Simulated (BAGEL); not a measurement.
**HF/3-21G (density fitting with cc-pvqz-jkfit) run of C2H8OSi (SMILES CC[SiH2]O)**

Aim: the energy change on altering one bond length of C2H8OSi at HF/3-21G (density fitting with cc-pvqz-jkfit), from 2 runs. 

Program for the calculation: BAGEL 1.2.2.

2 further runs of the same task are left out: 1 that didn't finish, 1 set aside as unsound or not needed.

## Step 1: Starting point

C2H8OSi: 12 atoms, total charge 0, spin state singlet. As SMILES, `CC[SiH2]O`. The shape is that of a PBE0-D4/def2-TZVP optimisation. This is one conformer, not always the lowest.

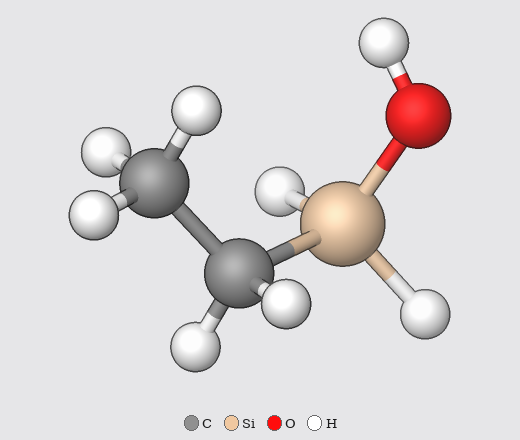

The structure, seen from a chosen angle (carbon grey, silicon light orange, oxygen red, hydrogen white).

## Step 2: The energy at HF/3-21G (density fitting with cc-pvqz-jkfit)

The input, calc.json:

```json
{ "bagel": [

{
  "title": "molecule",
  "basis": "3-21g",
  "df_basis": "cc-pvqz-jkfit",
  "angstrom": true,
  "geometry": [
    { "atom": "C", "xyz": [   -1.462000,   -0.315100,   -0.130400 ] },
    { "atom": "C", "xyz": [   -0.193100,   -0.595200,    0.670600 ] },
    { "atom": "Si", "xyz": [    1.348100,    0.138200,   -0.088600 ] },
    { "atom": "O", "xyz": [    1.258000,    1.782700,   -0.229600 ] },
    { "atom": "H", "xyz": [   -1.384700,   -0.701300,   -1.150800 ] },
    { "atom": "H", "xyz": [   -1.659100,    0.758300,   -0.198700 ] },
    { "atom": "H", "xyz": [   -2.341400,   -0.775300,    0.326800 ] },
    { "atom": "H", "xyz": [   -0.292100,   -0.210900,    1.691700 ] },
    { "atom": "H", "xyz": [   -0.031100,   -1.675800,    0.767200 ] },
    { "atom": "H", "xyz": [    1.555800,   -0.473500,   -1.435500 ] },
    { "atom": "H", "xyz": [    2.530600,   -0.124900,    0.769100 ] },
    { "atom": "H", "xyz": [    0.748100,    2.137600,   -0.957900 ] }
  ]
},
{ "title": "hf" },
{ "title": "print", "file": "orbitals.molden", "orbitals": true }

]}
```

Run with:

```console
BAGEL_NUM_THREADS=1 BAGEL calc.json > calc.out
```

What it wrote:

```text
* using 1 threads per process

  ===============================================================
  ===============================================================

  *** Geometry ***

  { "atom" : "C", "xyz" : [     -2.762780,     -0.595453,     -0.246420 ] },
  { "atom" : "C", "xyz" : [     -0.364906,     -1.124765,      1.267250 ] },
  { "atom" : "Si", "xyz" : [      2.547540,      0.261160,     -0.167430 ] },
  { "atom" : "O", "xyz" : [      2.377275,      3.368815,     -0.433881 ] },
  { "atom" : "H", "xyz" : [     -2.616704,     -1.325265,     -2.174697 ] },
  { "atom" : "H", "xyz" : [     -3.135245,      1.432979,     -0.375489 ] },
  { "atom" : "H", "xyz" : [     -4.424605,     -1.465105,      0.617562 ] },
  { "atom" : "H", "xyz" : [     -0.551989,     -0.398543,      3.196850 ] },
  { "atom" : "H", "xyz" : [     -0.058770,     -3.166803,      1.449798 ] },
  { "atom" : "H", "xyz" : [      2.940036,     -0.894785,     -2.712702 ] },
  { "atom" : "H", "xyz" : [      4.782141,     -0.236027,      1.453388 ] },
  { "atom" : "H", "xyz" : [      1.413704,      4.039479,     -1.810169 ] },

  Number of auxiliary basis functions:      874

  Since a DF basis is specified, we compute 2- and 3-index integrals:
    o Being stored without compression. Storage requirement is 0.022 GB

  Number of basis functions:       56
  Number of electrons      :       42

    * METHOD: MOLECULE                             1.01

  *** RHF ***

  === Nuclear Repulsion ===
   176.4240781653

      * DIIS with orbital gradients will be used.

  === RHF iteration (3-21g) ===
      0       -441.70383692          0.02370793           0.11
      1       -441.80572035          0.01212363           0.11
      2       -441.83761580          0.00171259           0.13
      3       -441.83846193          0.00039964           0.13
      4       -441.83850709          0.00006391           0.13
      5       -441.83850958          0.00001223           0.11
      6       -441.83850967          0.00000371           0.12
      7       -441.83850968          0.00000116           0.11
      8       -441.83850968          0.00000017           0.10
      9       -441.83850968          0.00000007           0.12
     10       -441.83850968          0.00000003           0.11
     11       -441.83850968          0.00000000           0.11
    * SCF iteration converged.

    * Permanent dipole moment:
           (    0.632699,     0.291252,     0.412952) a.u.

    * METHOD: HF                                   1.61

    * METHOD: PRINT                                0.01

  ===============================================================
```

Run time: 2.9 s. Hardware: 1 thread of Intel Xeon Platinum 8259CL at 2.50GHz (Skylake/Cascade Lake), shared host; peak memory 0.13 GiB.

## Step 3: The distorted shape, same level

The input, input.json:

```json
{ "bagel": [

{
  "title": "molecule",
  "basis": "3-21g",
  "df_basis": "cc-pvqz-jkfit",
  "angstrom": true,
  "geometry": [
    { "atom": "C", "xyz": [      -2.477139,      -0.091016,      -0.771212 ] },
    { "atom": "C", "xyz": [      -0.193100,      -0.595200,       0.670600 ] },
    { "atom": "Si", "xyz": [       1.348100,       0.138200,      -0.088600 ] },
    { "atom": "O", "xyz": [       1.258000,       1.782700,      -0.229600 ] },
    { "atom": "H", "xyz": [      -2.399839,      -0.477216,      -1.791612 ] },
    { "atom": "H", "xyz": [      -2.674239,       0.982384,      -0.839512 ] },
    { "atom": "H", "xyz": [      -3.356539,      -0.551216,      -0.314012 ] },
    { "atom": "H", "xyz": [      -0.292100,      -0.210900,       1.691700 ] },
    { "atom": "H", "xyz": [      -0.031100,      -1.675800,       0.767200 ] },
    { "atom": "H", "xyz": [       1.555800,      -0.473500,      -1.435500 ] },
    { "atom": "H", "xyz": [       2.530600,      -0.124900,       0.769100 ] },
    { "atom": "H", "xyz": [       0.748100,       2.137600,      -0.957900 ] }
  ]
},

{ "title": "hf" },

{ "title": "print", "file": "orbitals.molden", "orbitals": true }

]}
```

Run with:

```console
BAGEL_NUM_THREADS=1 BAGEL input.json > input.out
```

What it wrote:

```text
* using 1 threads per process

  ===============================================================
  ===============================================================

  *** Geometry ***

  { "atom" : "C", "xyz" : [     -4.681114,     -0.171995,     -1.457379 ] },
  { "atom" : "C", "xyz" : [     -0.364906,     -1.124765,      1.267250 ] },
  { "atom" : "Si", "xyz" : [      2.547540,      0.261160,     -0.167430 ] },
  { "atom" : "O", "xyz" : [      2.377275,      3.368815,     -0.433881 ] },
  { "atom" : "H", "xyz" : [     -4.535038,     -0.901808,     -3.385656 ] },
  { "atom" : "H", "xyz" : [     -5.053579,      1.856437,     -1.586448 ] },
  { "atom" : "H", "xyz" : [     -6.342939,     -1.041647,     -0.593397 ] },
  { "atom" : "H", "xyz" : [     -0.551989,     -0.398543,      3.196850 ] },
  { "atom" : "H", "xyz" : [     -0.058770,     -3.166803,      1.449798 ] },
  { "atom" : "H", "xyz" : [      2.940036,     -0.894785,     -2.712702 ] },
  { "atom" : "H", "xyz" : [      4.782141,     -0.236027,      1.453388 ] },
  { "atom" : "H", "xyz" : [      1.413704,      4.039479,     -1.810169 ] },

  Number of auxiliary basis functions:      874

  Since a DF basis is specified, we compute 2- and 3-index integrals:
    o Being stored without compression. Storage requirement is 0.022 GB

  Number of basis functions:       56
  Number of electrons      :       42

    * METHOD: MOLECULE                             1.00

  *** RHF ***

  === Nuclear Repulsion ===
   159.4302409926

      * DIIS with orbital gradients will be used.

  === RHF iteration (3-21g) ===
      0       -441.51082778          0.02341288           0.11
      1       -441.61798722          0.01227652           0.10
      2       -441.65079711          0.00195982           0.10
      3       -441.65207039          0.00068003           0.10
      4       -441.65220233          0.00018075           0.10
      5       -441.65221744          0.00007574           0.11
      6       -441.65222009          0.00002661           0.12
      7       -441.65222084          0.00000857           0.11
      8       -441.65222089          0.00000362           0.10
      9       -441.65222090          0.00000150           0.10
     10       -441.65222090          0.00000050           0.10
     11       -441.65222090          0.00000020           0.10
     12       -441.65222090          0.00000006           0.10
     13       -441.65222090          0.00000002           0.10
     14       -441.65222090          0.00000001           0.10
    * SCF iteration converged.

    * Permanent dipole moment:
           (    0.708417,     0.287461,     0.455039) a.u.

    * METHOD: HF                                   1.80

    * METHOD: PRINT                                0.01

  ===============================================================
```

Run time: 3.3 s. Hardware: 1 thread of Intel Xeon Platinum 8259CL at 2.50GHz (Skylake/Cascade Lake), shared host; peak memory 0.13 GiB.

## Step 4: What came out

At HF/3-21G (density fitting with cc-pvqz-jkfit):

| quantity | value |
| --- | --- |
| first shape: total energy | -441.83851 Eh |
| first shape: dipole moment | 2.06 D |
| first shape: HOMO energy | -11.19 eV |
| first shape: LUMO energy | 5.00 eV |
| first shape: HOMO–LUMO gap | 16.19 eV |
| distorted shape: total energy | -441.65222 Eh |
| distorted shape: dipole moment | 2.26 D |
| distorted shape: HOMO energy | -8.57 eV |
| distorted shape: LUMO energy | 1.29 eV |
| distorted shape: HOMO–LUMO gap | 9.85 eV |
| energy change with the C1–C2 bond stretched from 1.526 to 2.748 Å | 5.069 eV |

What this shows: One bond (distorted shape) is far stretched, which a spin-restricted single reference describes badly; a broken-symmetry solution may lie lower. With the C1–C2 bond stretched from 1.526 to 2.748 Å the energy rises by 5.07 eV (117 kcal/mol). The first shape isn't relaxed at this level, so the change isn't measured from a minimum. A restricted reference can't describe the breaking bond well at this length.
